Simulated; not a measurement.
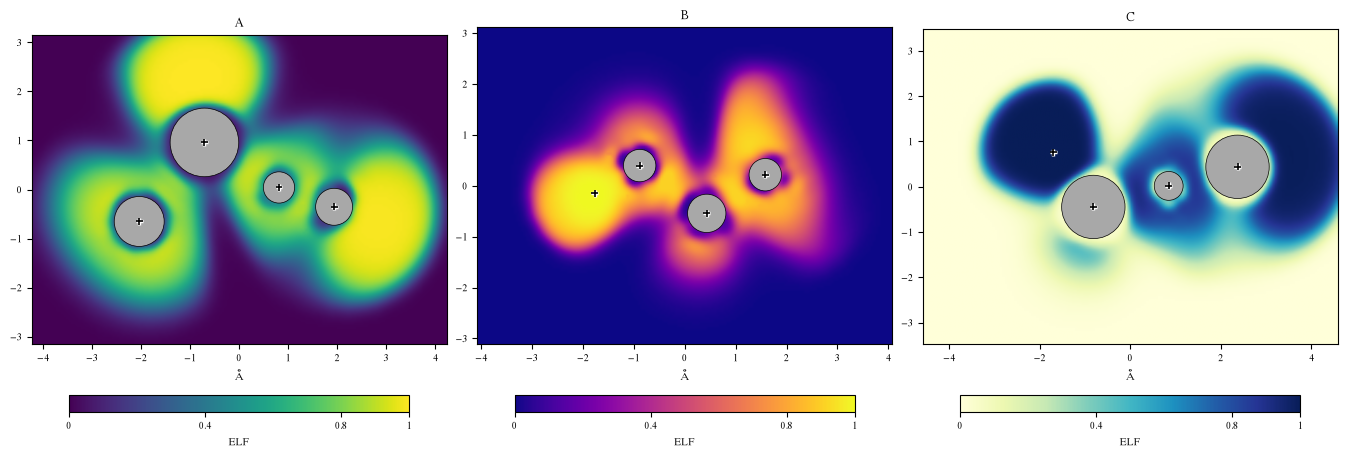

The ELF of 3 systems, each on a plane through atoms (crosses mark nuclei in the plane; grey discs cover the cores).

Method: isolated molecule in a Gaussian basis; Kohn-Sham density functional theory, functional PBE0.

System 1: CH$_{7}$N$_{2}$ (charge +1), the plane of atoms N2, C1 and N3. Geometry: PBE-D3(BJ)/def2-SVP.

```xyz
10

C     0.6695    0.7103   -1.7845
N    -0.4195    0.4907   -2.6016
N     0.2621    0.5801   -0.2237
H    -0.8717    1.2826   -3.0593
H    -0.5010   -0.3946   -3.1025
H     1.4811   -0.0364   -1.8835
H     1.0899    1.7333   -1.8380
H    -0.1252   -0.3623   -0.0343
H    -0.4840    1.2613    0.0074
H     1.0591    0.7397    0.4217
```

System 2: H$_{3}$NSi$_{2}$ (SMILES [Si]=N[SiH3]), the plane of atoms N1, Si3 and H6. Geometry: B3LYP-D3(BJ)/def2-SVP.

```xyz
6

N     0.8134    0.1018   -1.5499
Si    0.3069    1.1042   -0.4437
Si    1.3715   -0.9954   -2.7617
H     1.9150   -2.2384   -2.1374
H     2.4539   -0.3712   -3.5797
H     0.2568   -1.3810   -3.6776
```

System 3: CClNSi, the molecular plane. Geometry: r2SCAN-D4/def2-SVP.

```xyz
4

C    -0.6436   -0.3739    1.0787
Cl    2.4206    0.2862   -1.3819
N    -0.0947    0.0416    0.1072
Si    0.3929    0.7876   -1.4287
```

Which map belongs to which system?

Answer. Panel A is system 3, CClNSi: the plane holds C, Cl, N and Si. C–N (1.19 Å): the ELF peaks at about 0.85 between the atoms; a short, multiple covalent bond. Panel B is system 1, CH$_{7}$N$_{2}$: the plane holds C, N and H. C–N (1.38 Å): the ELF peaks at about 0.90 between the atoms (localised, covalent bonding). Panel C is system 2, H$_{3}$NSi$_{2}$: the plane holds N, Si and H. Si–N (1.58 Å): the ELF peaks at about 0.85 between the atoms; a short, strongly polar bond.

Cost: 3 timed runs behind this (inputs of 4 to 10 atoms) took 10 to 12 s of wall time each, on one thread of AMD EPYC (Zen 3). Launch command: `dft run input.yaml --threads 1 --pin off --max-ram 2610MiB --events-out events.jsonl --progress --plain --runs-dir runs`. The hosts were shared with other jobs. The program was a development build.
